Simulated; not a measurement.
# AlH2O (SMILES [O][AlH2]): UPBE-QIDH/def2-TZVPP

Aim: the vertical doublet–quartet gap of AlH2O at UPBE-QIDH/def2-TZVPP, from 2 runs. 

The results are computed with an electronic-structure code.

43 further runs of the same task are left out: 1 that didn't finish, 42 set aside as unsound or not needed.

## Step 1: The molecule

AlH2O: 4 atoms, total charge 0, spin state doublet. SMILES: `[O][AlH2]`. The shape is that of a PBE0-D4/def2-TZVP optimisation.

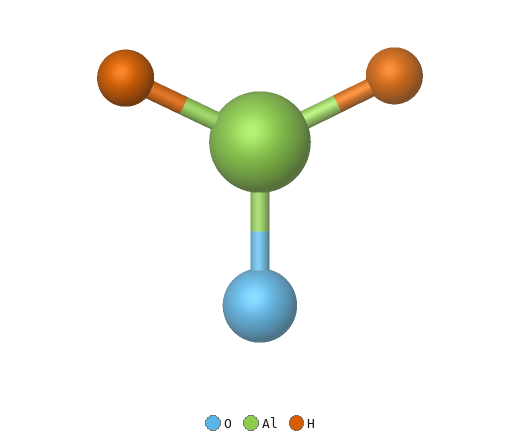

Viewed from a chosen angle; oxygen blue, aluminium green, hydrogen orange.

## Step 2: A single-point energy at UPBE-QIDH/def2-TZVPP

File in.yaml:

```yaml
crystal:
  periodic: [false, false, false]
  atoms:
    - {symbol: O, position_ang: [0.062600, -0.856300, 1.401400]}
    - {symbol: Al, position_ang: [0.011300, 0.029900, -0.080400]}
    - {symbol: H, position_ang: [-1.149600, -0.360800, -1.076000]}
    - {symbol: H, position_ang: [1.131100, 1.126800, -0.265300]}
basis:
  gaussian: {orbitals: def2-TZVPP}
magnetization: {spin_polarized: true, initial_magnetization: 1}
hamiltonian: {xc: {name: PBE-QIDH}}
correlation: {frozen_orbitals: {Al: 5, H: 0, O: 1}}
accuracy: high
output: {orbitals: {seedname: orbitals}}
```

The run is started by

```bash
$ dft run in.yaml --threads 1 --pin off --max-ram 3480MiB --events-out events.jsonl --progress --plain --runs-dir runs
```

What it wrote:

```text
Warning: RAYON_NUM_THREADS=1 ignored (pool sized by the plan → 1); use --threads N
Functional definition: PBE-QIDH
  name "PBE-QIDH"
  parameter a = 3^(-1/3)
  parameter c = 1/3
  exchange = (1 - a)*pbe_x + a*exact_x
  correlation = (1 - c)*pbe_c + c*(mp2_os + mp2_ss)
1584 factors; integrals over basis functions are off by at most 2.8e-9 eV
mean field evaluation 1: about -8653.5857 eV, gradient 4.3e1 eV
mean field evaluation 2: about -8653.5855 eV, gradient 4.3e1 eV
mean field evaluation 4: about -8663.5363 eV, gradient 7.5e0 eV
mean field evaluation 8: about -8665.1705 eV, gradient 6.4e-1 eV
mean field evaluation 16: about -8665.1797 eV, gradient 3.6e-3 eV
mean field evaluation 32: about -8665.1797 eV, gradient 6.7e-6 eV
mean field evaluation 64: about -8633.2453 eV, gradient 3.5e1 eV
mean field evaluation 96: about -8665.1760 eV, gradient 5.3e-1 eV
mean field -8665.17970338 eV, -318.4394806295 hartree, gradient 2.5e-8 eV, S^2 0.755909; 6 other end points of the search recorded, 0 dependent functions left out
6 core orbitals not correlated: weight in the atoms' cores, before any rotation towards them, 1.000 or more for the frozen orbitals, at most 0.000 for the correlated occupied ones
reference -8665.17970442 eV, -318.4394806677 hartree; 6, 5 occupied and 89, 90 virtual orbitals, 1584 factors
second order -8.20561723 eV of doubles, -0.00000000 eV of singles
Total energy: -8667.91491016 eV, -318.5399976248 hartree
```

Wall time 18 s (1 thread of Arm Neoverse V2, shared host); peak memory 0.37 GiB.

## Step 3: The quartet

in.yaml: that of step 2 with these lines changed.

```diff
@@ -9,3 +9,3 @@
   gaussian: {orbitals: def2-TZVPP}
-magnetization: {spin_polarized: true, initial_magnetization: 1}
+magnetization: {spin_polarized: true, initial_magnetization: 3}
 hamiltonian: {xc: {name: PBE-QIDH}}
```

The run is started by

```bash
$ dft run in.yaml --threads 1 --pin off --max-ram 3480MiB --events-out events.jsonl --progress --plain --runs-dir runs
```

What it wrote, shortened:

```text
Warning: RAYON_NUM_THREADS=1 ignored (pool sized by the plan → 1); use --threads N
[... 2 set-up lines as earlier in the session ...]
[...]
1584 factors; integrals over basis functions are off by at most 2.8e-9 eV
[...]
mean field -8659.43231318 eV, -318.2282679353 hartree, gradient 2.3e-8 eV, S^2 3.787561; 6 other end points of the search recorded, 0 dependent functions left out
6 core orbitals not correlated: weight in the atoms' cores, before any rotation towards them, 1.000 or more for the frozen orbitals, at most 0.000 for the correlated occupied ones
reference -8659.43231426 eV, -318.2282679752 hartree; 7, 4 occupied and 88, 91 virtual orbitals, 1584 factors
second order -8.24730835 eV of doubles, -0.00000000 eV of singles
Total energy: -8662.18141705 eV, -318.3292956391 hartree
```

Run time: 22 s. Hardware: 1 thread of Arm Neoverse V2, shared host; peak memory 0.29 GiB.

## Step 4: Results

Level: UPBE-QIDH/def2-TZVPP, 6 core orbitals frozen.

| quantity | value |
| --- | --- |
| doublet: total energy | -318.54000 Eh |
| doublet: HOMO energy (SCF part's orbitals) (highest over α and β) | -11.08 eV |
| doublet: LUMO energy (SCF part's orbitals) (lowest over α and β) | -0.65 eV |
| doublet: ⟨S²⟩ | 0.756 |
| quartet: total energy | -318.32930 Eh |
| quartet: HOMO energy (SCF part's orbitals) (highest over α and β) | -4.93 eV |
| quartet: ⟨S²⟩ | 3.788 |
| vertical energy of the quartet above the doublet | 5.733 eV |

What this shows: At this shape the quartet lies 5.73 eV (132 kcal/mol) above the doublet.
